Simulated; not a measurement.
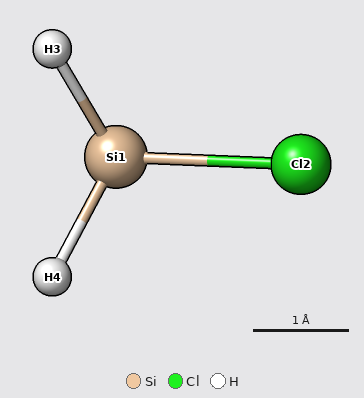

Fig. 1: The input geometry (ball-and-stick view, seen at a tilt; atoms are numbered from 1 in the order of the input). Bond lengths as drawn: Cl–Si 2.06 Å and H–Si 1.48 Å.

**SiH2Cl: geometry relaxation**

System: SiH2Cl, multiplicity 2.
Method: B3LYP/def2-SVP, UKS.

Figures and captions count atoms from 1; the log counts them from 0 in places.

Output
```
The last accepted step is kept in runs//last_step.txt (removed where the run ends without a failure and the disk answers)
Functional definition: B3LYP
  name "B3LYP"
  parameter a0 = 0.2
  parameter ax = 0.72
  parameter ac = 0.81
  exchange = (1 - a0 - ax)*slater_x + ax*b88_x + a0*exact_x
  correlation = (1 - ac)*vwn_rpa_c + ac*lyp_c
454 factors; integrals over basis functions are off by at most 1.2e-4 eV
mean field evaluation 1: about -20426.6340 eV, gradient 7.1e0 eV
mean field evaluation 2: about -20426.8741 eV, gradient 4.4e0 eV
mean field evaluation 4: about -20426.9858 eV, gradient 2.5e-1 eV
mean field evaluation 8: about -20426.9863 eV, gradient 4.2e-3 eV
mean field -20426.98633104 eV, -750.6779017570 hartree, gradient 2.8e-5 eV, S^2 0.751251; 0 other end points of the search recorded, 0 dependent functions left out
the calculation of the forces begins
reference -20426.98652007 eV, -750.6779087039 hartree; 17, 16 occupied and 29, 30 virtual orbitals, 454 factors
relax step   1: F+E_penalty+E_count = -20426.98633104 eV  Δ(F+E_penalty+E_count) = +0.000e0 eV  max|allowed force component| = 3.059e-1 eV/Å  Δτ_max = 0.0000 Å  (24 SCF iters, accepted)
these checks for a lower state are left out or cut short: starts, cluster_reference, orbital_swaps, neighbouring_geometries, increment
454 factors; integrals over basis functions are off by at most 1.3e-4 eV
mean field evaluation 16: about -20426.9833 eV, gradient 1.6e0 eV
mean field -20426.99460852 eV, -750.6782059489 hartree, gradient 2.6e-5 eV, S^2 0.751246; 0 other end points of the search recorded, 0 dependent functions left out
the calculation of the forces begins
reference -20426.99480045 eV, -750.6782130020 hartree; 17, 16 occupied and 29, 30 virtual orbitals, 454 factors
relax step   2: F+E_penalty+E_count = -20426.99460852 eV  Δ(F+E_penalty+E_count) = -8.277e-3 eV  max|allowed force component| = 1.187e-1 eV/Å  Δτ_max = 0.0423 Å  (23 SCF iters, accepted)
these checks for a lower state are left out or cut short: starts, cluster_reference, orbital_swaps, neighbouring_geometries, increment
454 factors; integrals over basis functions are off by at most 1.2e-4 eV
mean field -20426.99737598 eV, -750.6783076510 hartree, gradient 1.6e-5 eV, S^2 0.751247; 0 other end points of the search recorded, 0 dependent functions left out
the calculation of the forces begins
reference -20426.99756695 eV, -750.6783146691 hartree; 17, 16 occupied and 29, 30 virtual orbitals, 454 factors
relax step   3: F+E_penalty+E_count = -20426.99737598 eV  Δ(F+E_penalty+E_count) = -2.767e-3 eV  max|allowed force component| = 1.553e-2 eV/Å  Δτ_max = 0.0181 Å  (24 SCF iters, accepted)
these checks for a lower state are left out or cut short: starts, cluster_reference, orbital_swaps, neighbouring_geometries, increment
454 factors; integrals over basis functions are off by at most 1.3e-4 eV
mean field -20426.99739478 eV, -750.6783083421 hartree, gradient 2.1e-5 eV, S^2 0.751248; 0 other end points of the search recorded, 0 dependent functions left out
the calculation of the forces begins
reference -20426.99758572 eV, -750.6783153588 hartree; 17, 16 occupied and 29, 30 virtual orbitals, 454 factors
relax step   4: F+E_penalty+E_count = -20426.99739478 eV  Δ(F+E_penalty+E_count) = -1.881e-5 eV  max|allowed force component| = 3.593e-3 eV/Å  Δτ_max = 0.0012 Å  (19 SCF iters, accepted)
454 factors; integrals over basis functions are off by at most 1.3e-4 eV
mean field evaluation 32: about -20426.6605 eV, gradient 7.0e0 eV
```

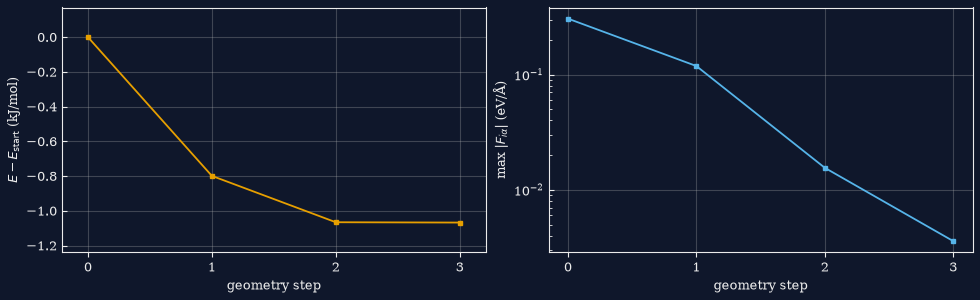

Fig. 2: Progress of the relaxation, step by step (the first geometry is step 0 here and step 1 in the log).

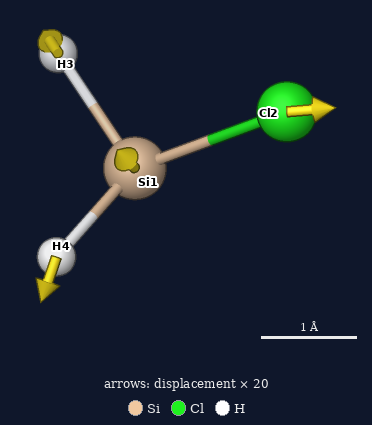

Fig. 3: The starting structure with the displacements as yellow arrows, magnified 20 times (ball-and-stick view, seen at a tilt). The two geometries are laid on each other by the best rigid fit. After 3 geometry steps the energy has fallen by 1.07 kJ/mol. The largest force component goes from 0.31 to 0.0036 eV/Å. The atom that moves furthest after the best rigid fit is Cl2 (0.027 Å). Largest moves by element: Cl 0.027 Å, H 0.026 Å, Si 0.023 Å. Among the contacts that change: Si1–Cl2 2.065 → 2.082 Å, Si1–H3 1.485 → 1.495 Å. (Atoms are counted from 1 in the order of the input.)

```
mean field -20426.99739478 eV, -750.6783083421 hartree, gradient 2.1e-5 eV, S^2 0.751248; 1 other end points of the search recorded, 0 dependent functions left out
the calculation of the forces begins
reference -20426.99758572 eV, -750.6783153588 hartree; 17, 16 occupied and 29, 30 virtual orbitals, 454 factors
Total energy: -20426.99758572 eV, -750.6783153588 hartree
Atom 0 at     0.585028    -0.957912     0.332736 Å, force    -0.003077     0.001436    -0.001322 eV/Å
Atom 1 at     2.449378    -0.233277     0.911789 Å, force     0.003593     0.001286     0.001131 eV/Å
Atom 2 at    -0.063606    -1.620380     1.505628 Å, force    -0.000896    -0.001123     0.001847 eV/Å
Atom 3 at     0.769600    -1.933831    -0.784754 Å, force     0.000379    -0.001599    -0.001657 eV/Å
Dipole moment:    -0.228210    -0.089126    -0.070822 e Å
```

Trajectory as extended XYZ (Å, eV, eV/Å), 4 frames, from step=1 to step=4
```
4
Properties=species:S:1:pos:R:3:forces:R:3 step=1 energy=-20426.98633
Si    0.5734   -0.9388    0.3259   -0.1009  -0.0945  -0.0240
Cl    2.4316   -0.2529    0.9080    0.3059   0.1943   0.0847
H    -0.0418   -1.6228    1.4914   -0.1722  -0.0237   0.1613
H     0.7772   -1.9309   -0.7599   -0.0328  -0.0760  -0.2220
4
Properties=species:S:1:pos:R:3:forces:R:3 step=2 energy=-20426.99461
Si    0.5982   -0.9704    0.3392   -0.0833   0.1187  -0.0466
Cl    2.4568   -0.2213    0.9129   -0.0359  -0.0726  -0.0032
H    -0.0752   -1.6197    1.5053    0.0644  -0.0249   0.0117
H     0.7605   -1.9340   -0.7920    0.0548  -0.0212   0.0380
4
Properties=species:S:1:pos:R:3:forces:R:3 step=3 energy=-20426.99738
Si    0.5859   -0.9585    0.3332   -0.0155   0.0108  -0.0072
Cl    2.4494   -0.2329    0.9117    0.0120   0.0016   0.0042
H    -0.0639   -1.6203    1.5052   -0.0010  -0.0052   0.0090
H     0.7690   -1.9337   -0.7846    0.0045  -0.0072  -0.0060
4
Properties=species:S:1:pos:R:3:forces:R:3 step=4 energy=-20426.99739
Si    0.5850   -0.9579    0.3327   -0.0031   0.0014  -0.0013
Cl    2.4494   -0.2333    0.9118    0.0036   0.0013   0.0011
H    -0.0636   -1.6204    1.5056   -0.0009  -0.0011   0.0018
H     0.7696   -1.9338   -0.7848    0.0004  -0.0016  -0.0017
```

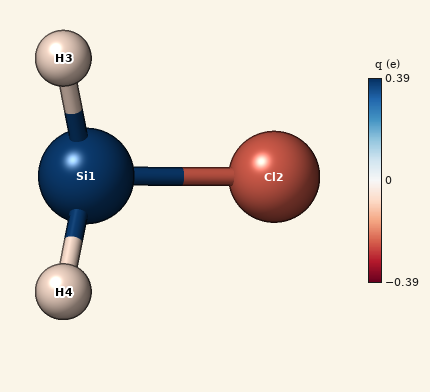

Fig. 4: Mulliken charges, as the colour of each atom (ball-and-stick view, seen at a tilt; atoms are numbered from 1 in the order of the input). By element: Si +0.37, Cl −0.24 and H −0.07 e.

This output came from the following input.

The input
```yaml
crystal:
  periodic: [false, false, false]
  atoms:
    - {symbol: Si, position_ang: [0.573400, -0.938800, 0.325900]}
    - {symbol: Cl, position_ang: [2.431600, -0.252900, 0.908000]}
    - {symbol: H, position_ang: [-0.041800, -1.622800, 1.491400]}
    - {symbol: H, position_ang: [0.777200, -1.930900, -0.759900]}
basis:
  gaussian:
    orbitals: def2-SVP
magnetization:
  spin_polarized: true
  initial_magnetization: 1
hamiltonian:
  xc: {name: B3LYP}
relax: {}
```

Run as:
```bash
dft run input.yaml --threads 1 --pin off --max-ram 3480MiB --events-out events.jsonl --progress --plain --runs-dir runs
```

Key numbers

| quantity | value |
| --- | --- |
| outcome | converged |
| total energy | −750.678315 hartree |
| basis functions | 46 |
| largest force | 0.004 eV/Å |
| ⟨S²⟩ | 0.751 |
| SCF solution under orbital rotations | stable |
| dipole moment | 1.22 D |
| hardware | 1 thread of Arm Neoverse V2, 24 GiB of memory available, shared host |
| wall time | 5.7 s |
| peak memory | 0.11 GiB |
